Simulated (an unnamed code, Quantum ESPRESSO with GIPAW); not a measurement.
# Telling kinds of oxygen apart in Ca₂B₆Si₄O₁₉ glass

The model of borosilicate glass has 31 atoms (Ca₂B₆Si₄O₁₉). It was melted and quenched by classical molecular dynamics and then relaxed with PBE. Each point is one O atom, with its shielding from a GIPAW calculation (PBE, Quantum ESPRESSO) and its coupling from the field gradient by the unnamed code.

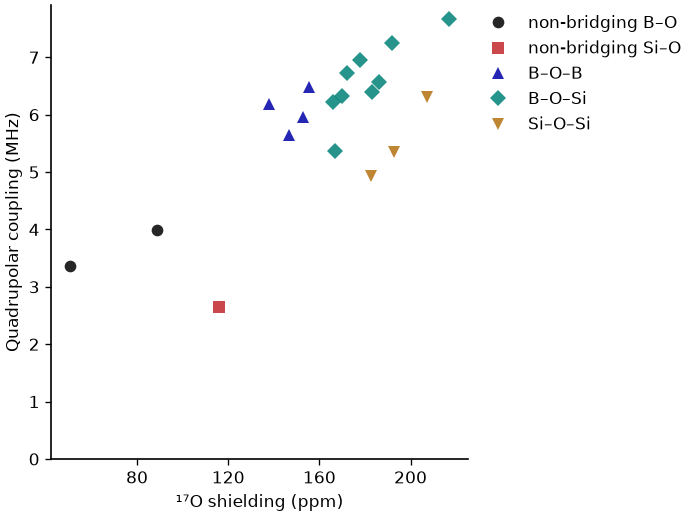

Oxygens bound to one B and not bridging average 69.7 ppm and oxygens in Si–O–Si bridges 194.1 ppm. The two don't overlap on this axis. Computed so, ¹⁷O couplings come out about 10 to 20 % above those measured in silica. With so few atoms and so fast a quench the model tells how the surroundings show in the spectrum, not how common each is in a real glass.

Wall times in the study that this comes from, which may hold more runs than are used here (PBE, Ca2Si4B6O19, 31 atoms, k-mesh 2×2×2), on shared hosts:

| program | run | cutoff | hardware | wall time |
| --- | --- | --- | --- | --- |
| unnamed code | cell relaxation | 420 eV | 4 threads of Arm Neoverse V1 | 3.5 min |
| unnamed code | SCF and fields at the nuclei | 420 eV | 4 threads of Arm Neoverse V1 | 14 s |

Each time is that of one step. Some steps read the files of earlier runs, which need not all be listed here.

[This study's Quantum ESPRESSO runs used a patched development version (8.0dev).]
